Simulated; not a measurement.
# SiSO (1T monolayer (Janus)): the gap up the ladder of methods, part 2 of 2

What gap does each level of theory give for SiSO (1T monolayer (Janus)), and in what time?

Density functionals, hybrids and G0W0, plane waves, PAW. Known limits of the many-body steps: finite bands, screening cutoff and k mesh; no spin-orbit coupling in G0W0; screening cutoff under 40 eV in some runs; crude mesh.

So far. Step 5 (HSE06 on the 6×6×1 mesh): Over mesh and listed points the gap is 2.298 eV, direct, at k = Γ. HSE06 against PBEsol: 2.298 − 1.186 = +1.112 eV. The runs also differ in mesh (9×9×1 and 6×6×1), so how much of this comes from the functional alone is not known. Step 6 (PBE0 on the 6×6×1 mesh): Over mesh and listed points the gap is 3.031 eV, direct, at k = Γ. PBE0 against HSE06: 3.031 − 2.298 = +0.733 eV, with the same mesh, files and cutoff, and both edges at the same k points.

In doubt: masses and optical values from hybrid runs of this build are listed as unsure, which bears on the screening that GW takes from such a start.

### Step 7. G0W0@PBEsol, 6×6×1 mesh, 413 empty bands, screening to 90 eV, PAW set soft_1 files

G0W0 replaces the xc potential by a self-energy built once from the orbitals of the start. Levels are corrected in the window of bands that the input names, at points of the mesh.

This step: G0W0 on PBEsol, plane waves, PAW; PAW set soft_1.

input.yaml reads:

```yaml
crystal:
  lattice:
    - [2.9816107688, 0.0, 0.0]
    - [-1.4908053844, 2.58215067, 0.0]
    - [0.0, 0.0, 27.7]
  atoms:
    - { symbol: Si, position: [0.0, 0.0, 0.509127614] }
    - { symbol: O, position: [0.3333333333, 0.6666666667, 0.540403649] }
    - { symbol: S, position: [0.6666666667, 0.3333333333, 0.459596351] }
  periodic: [true, true, false]
kpoints:
  mp_grid: { grid: [6, 6, 1] }
hamiltonian:
  xc: pbesol
  pseudopotentials: { kind: paw, paw: { folder: soft_1 }, xc_functional: pbe }
scf:
  occupations: { method: fixed }
  convergence: { dr2_threshold: 1.0e-10 }
gw:
  n_empty_bands: 413
  ecut_chi: 90.0
  qp_bands: [v2, c2]
  qp_kpoints: band_edges
  screening: { model: contour_deformation }
```

Run with:

```sh
> dft run input.yaml --threads 4 --pin off --max-ram 17510MiB --backend cpu --events-out ev --progress --plain --runs-dir out
```

Numbers of over 12 decimals in the logs are rounded to 6 here.

Log:

```text
[...]
Crystal: 3 atoms, lattice volume = 213.261 Å³
Basis set: ecut = 420 eV, 4077 PW (Γ)
Bands: 12, of which v1, the nominal top of the filled ones, is band 8 counted from 1 (7 counted from 0)
Symmetry: 6 space group operations
[...]
k-points: 7 of 36 (time reversal used)
[...]
3    10     -0.3625    -8.4951    -4.0544   -13.7863  0.7919     0.8510     0.8743  root ?
     6     7     -8.4943   -23.2424     4.0880   -18.1862  0.7416    -9.4939    -9.4624  root
     6     8     -7.7042   -19.8732     2.4802   -16.4062  0.7596    -8.7201    -8.6910  root
     6     9     -1.9997   -10.5694    -3.9307   -15.8254  0.7740    -0.6621    -0.6744  root
     6    10      0.0908    -8.2280    -4.2164   -13.5716  0.7780     1.2903     1.2181  root
[key lines of the parts left out:]
SCF converged after 11 iterations
Free energy (F): -2068.401446 eV
Fermi energy:    -5.375425 eV
```

The job ended after 2.1 min (4 threads of Arm Neoverse V1, shared host; peak memory 3 GiB).

Numbers from this step:

```
bands summed                                    : 421
plane waves in the screening matrix             : 391
G0W0 gap over the corrected points              : 3.067 eV
k of the valence top                            : 0, 0, 0
k of the conduction bottom                      : 0, 0, 0
starting gap on the mesh                        : 1.179 eV
Z at the valence top                            : 0.7773
Z at the conduction bottom                      : 0.8011
least direct G0W0 gap over the corrected points : 3.067 eV
```

Over 5 of 7 irreducible mesh points the G0W0 gap is 3.067 eV, direct, at k = Γ. The PBEsol gap of this run on the mesh is 1.179 eV. The two states that bound the G0W0 gap lie that far apart at the start, so the correction of the gap is 3.067 − 1.179 = +1.888 eV. The program marks 2 of the 20 corrected levels as in doubt (Σc rises), neither edge state among them.

### Step 8. G0W0@HSE06, 6×6×1 mesh, 192 empty bands, screening to 54 eV, PAW set soft_1 files

This step: G0W0 on HSE06, plane waves, PAW; PAW set soft_1.

input.yaml, the sections that differ from step 7:

```yaml
hamiltonian:
  xc: hse06
  pseudopotentials: { kind: paw, paw: { folder: soft_1 } }
scf:
  occupations: { method: fixed }
gw:
  n_empty_bands: 192
  ecut_chi: 54.0
  qp_bands: [v2, c2]
  qp_kpoints: band_edges
  screening: { model: contour_deformation }
# crystal, kpoints: as in step 7
```

Log:

```text
[...]
Crystal: 3 atoms, lattice volume = 213.261 Å³
Basis set: ecut = 420 eV, 4077 PW (Γ)
Bands: 12, of which v1, the nominal top of the filled ones, is band 8 counted from 1 (7 counted from 0)
Symmetry: 6 space group operations
[...]
k-points: 7 of 36 (time reversal used)
[...]
1     9     -2.4313    -9.6802    -3.2907   -14.1047  0.8336    -1.2843    -1.2975  root
     1    10     -0.0988    -4.5032    -2.3604    -7.5485  0.8718     0.5901     0.5861  root
[...]
6     7     -9.5843   -23.0164     3.6414   -19.1935  0.7851    -9.7662    -9.7658  root
     6     8     -8.5071   -19.8856     2.3801   -17.1707  0.8044    -8.8430    -8.8419  root
     6     9     -1.3575   -10.0692    -3.3816   -14.7173  0.8186    -0.0715    -0.0909  root
     6    10      0.7545    -7.7844    -3.5736   -12.4401  0.8190     1.8502     1.8365  root
[key lines of the parts left out:]
Free energy (F): -2107.001688 eV
Fermi energy:    -5.966565 eV
```

Elapsed: 1.8 min, on 4 threads; peak memory 1.1 GiB.

This step gave:

```yaml
bands_summed: 200
plane_waves_in_the_screening_matrix: 183
g0w0_gap_over_the_corrected_points: 3.516 eV
k_of_the_valence_top: 0, 0, 0
k_of_the_conduction_bottom: 0, 0, 0
starting_gap_on_the_mesh: 2.298 eV
z_at_the_valence_top: 0.8191
z_at_the_conduction_bottom: 0.8416
least_direct_g0w0_gap_over_the_corrected_points: 3.516 eV
```

Over 5 of 7 irreducible mesh points the G0W0 gap is 3.516 eV, direct, at k = Γ. The HSE06 gap of this run on the mesh is 2.298 eV. The two states that bound the G0W0 gap lie that far apart at the start, so the correction of the gap is 3.516 − 2.298 = +1.218 eV. G0W0@HSE06 against G0W0@PBEsol with 200 bands (a further run, in the table below): 3.516 − 2.828 = +0.688 eV, with the same mesh, files and cutoffs, and both edges at the same k points.

### Step 9. The ladder

Each gap is the least one over the points named; times are wall times on shared hosts, not benchmarks. A G0W0 time includes the run's own self-consistent start. Runs with listed points see these and the mesh alone, so an edge that moves elsewhere is missed. Rows marked * are further runs, not shown as steps, whose inputs differ from the G0W0 step on the same start in the columns given; solver thresholds can differ too. Rows marked ? have an edge level that the program doubts.

```tsv
level	mesh	files, cutoff	bands summed, screening	points	gap (eV)	valence top	conduction bottom	least direct gap (eV)	time
PBEsol	9×9×1	soft_1 PAW, 420 eV	-	mesh and path	1.186	Γ	Γ	1.186	3.8 s
PBEsol+SOC	9×9×1	soft_1 PAW, 420 eV	-	mesh and path	1.152	Γ	Γ	1.152	15 s
r2SCAN	9×9×1	soft_1 PAW, 500 eV	-	mesh and listed points	1.756	Γ	Γ	1.756	5.6 s
HSE06	6×6×1	soft_1 PAW, 420 eV	-	mesh and listed points	2.298	Γ	Γ	2.298	35 s
PBE0	6×6×1	soft_1 PAW, 420 eV	-	mesh and listed points	3.031	Γ	Γ	3.031	38 s
G0W0@PBEsol*	6×6×1	soft_1 PAW, 420 eV	75, 27 eV	5 of 7 irreducible mesh points	2.708	Γ	Γ	2.708	8 s
G0W0@PBEsol*	6×6×1	soft_1 PAW, 420 eV	200, 54 eV	5 of 7 irreducible mesh points	2.828	Γ	Γ	2.828	28 s
G0W0@PBEsol	6×6×1	soft_1 PAW, 420 eV	421, 90 eV	5 of 7 irreducible mesh points	3.067	Γ	Γ	3.067	2.1 min
G0W0@PBEsol*	6×6×1	soft_1 PAW, 420 eV	767, 135 eV	5 of 7 irreducible mesh points	3.227	Γ	Γ	3.227	8 min
G0W0@PBEsol*?	9×9×1	soft_1 PAW, 420 eV	200, 54 eV	7 of 12 irreducible mesh points	2.910	Γ	Γ	2.910	77 s
G0W0@PBEsol*	3×3×1	soft_1 PAW, 420 eV	200, 54 eV	2 of 3 irreducible mesh points	2.364	Γ	Γ	2.364	9.9 s
G0W0@HSE06	6×6×1	soft_1 PAW, 420 eV	200, 54 eV	5 of 7 irreducible mesh points	3.516	Γ	Γ	3.516	1.8 min
```

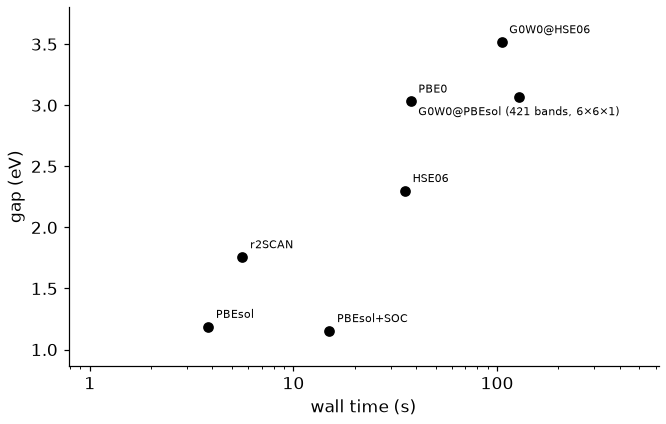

Gap against wall time for the runs shown as steps.

### Step 10. Results

| Property | Result |
| --- | --- |
| PBEsol, over mesh and path | 1.186 eV |
| PBEsol+SOC, over mesh and path | 1.152 eV |
| r2SCAN, over mesh and listed points | 1.756 eV |
| HSE06, over mesh and listed points | 2.298 eV |
| PBE0, over mesh and listed points | 3.031 eV |
| G0W0@PBEsol (421 bands, 6×6×1), over 5 of 7 irreducible mesh points | 3.067 eV |
| G0W0@HSE06, over 5 of 7 irreducible mesh points | 3.516 eV |
| known limits | finite bands, screening cutoff and k mesh; no spin-orbit coupling in G0W0; screening cutoff under 40 eV in some runs; crude mesh |

The rows run from 1.152 eV (PBEsol+SOC) to 3.516 eV (G0W0@HSE06). They differ in mesh, plane-wave cutoff, bands and screening cutoff of G0W0 and the points over which the gap was sought as well as in level, so only pairs that share these are like for like. PBEsol+SOC against PBEsol: 1.152 − 1.186 = −0.034 eV, with the same mesh, set of files (read in its fully relativistic form for the spin-orbit run) and cutoff, and both edges at the same k points. PBE0 against HSE06: 3.031 − 2.298 = +0.733 eV, with the same mesh, files and cutoff, and both edges at the same k points. G0W0@HSE06 against G0W0@PBEsol with 200 bands: 3.516 − 2.828 = +0.688 eV, with the same mesh, files and cutoffs, and both edges at the same k points. G0W0@PBEsol (421 bands, 6×6×1) moves the gap of its own start on the mesh by 3.067 − 1.179 = +1.888 eV, between the same two levels. Both edges that PBEsol shows over mesh and path lie at k points where levels were corrected. Levels at other points were not corrected, so a lower G0W0 gap elsewhere in the zone is not ruled out. G0W0@HSE06 moves the gap of its own start on the mesh by 3.516 − 2.298 = +1.218 eV, between the same two levels. Both edges that HSE06 shows over mesh and listed points lie at k points where levels were corrected. Levels at other points were not corrected, so a lower G0W0 gap elsewhere in the zone is not ruled out. What spin-orbit coupling does to the G0W0 levels was not computed, so no sum with the G0W0 gap is formed. For G0W0@PBEsol: from 75 bands and 27 eV to 767 bands and 135 eV the gap moves by 3.227 − 2.708 = +0.519 eV (rung by rung 2.708, 2.828, 3.067, 3.227 eV); bands and screening cutoff rise together, so their parts are not told apart. A line in one over the bands through the two highest rungs gives 3.227 + (3.227 − 3.067) × 421 / (767 − 421) = 3.422 eV, and through the pair below 3.067 + (3.067 − 2.828) × 200 / (421 − 200) = 3.283 eV. The two differ by 0.139 eV, not under the 0.030 eV asked, so the law does not hold well over these rungs and the limit is not known. The other G0W0 rows are shown at one basis each (200 bands), so their distance from the limit is not known here. With the 9×9×1 mesh in place of the 6×6×1 mesh and all else as in the G0W0@PBEsol row with 200 bands, the gap differs by 2.910 − 2.828 = +0.082 eV, and that of the start by 1.186 − 1.179 = +0.007 eV. The program doubts an edge level of G0W0@PBEsol with 200 bands (9×9×1, soft_1 PAW). With the 3×3×1 mesh in place of the 6×6×1 mesh and all else as in the G0W0@PBEsol row with 200 bands, the gap differs by 2.364 − 2.828 = −0.464 eV, and that of the start by 1.148 − 1.179 = −0.031 eV. For G0W0@PBEsol (421 bands, 6×6×1): the program marks 2 of the 20 corrected levels as in doubt (Σc rises), neither edge state among them. The G0W0 runs are scalar-relativistic. G0W0 is shown with one set of atomic data (soft_1 PAW), so the error from the files is not known here. A screening cutoff under 40 eV is crude: G0W0@PBEsol with 75 bands at 27 eV. The 3×3×1 mesh is crude for this cell: the images of its supercell lie only 9 Å apart.

[Paths, hosts, dates, memory and timing lines, banners, echoed tables and standing remarks are left out of the program output.]

[Logs are printed without paths, hosts, clocks, repeated set-up lines and the standing remarks that a program may print on its own settings, such as how far it seeks lower states.]

[Runs of the session that timed out or met a known fault of the program may be left out.]

[Cells called generated may have been cut or substituted from an entry of the Crystallography Open Database or the Materials Project.]

[Hosts, paths, dates, database ids (printed as entryN), source tags and the programs' standing remarks are cut or masked in the printed files.]
